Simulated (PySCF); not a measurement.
```xyz
3
charge 0, multiplicity 1
O     0.9816   -0.0072   -0.2548
H     0.6391   -0.8984   -0.3512
H     1.3038    0.0396    0.6479
```

What structure does this define?

The molecule is H₂O. This geometry has C2v symmetry. Coordination: 1 O bent.

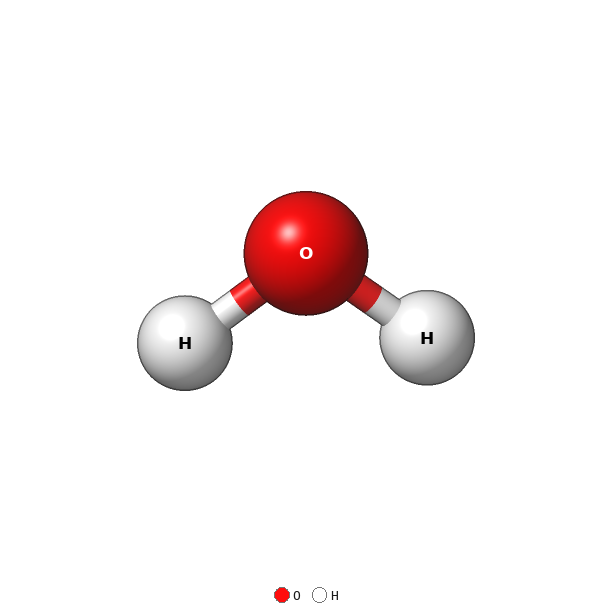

The picture comes from a calculation with PySCF.

Time and hardware: a run of the PBE0-D4/def2-TZVP vibrational analysis behind this (3 atoms in its input) took 3.3 s on 4 threads of Arm Neoverse V2. The host was shared, so the time is rough.
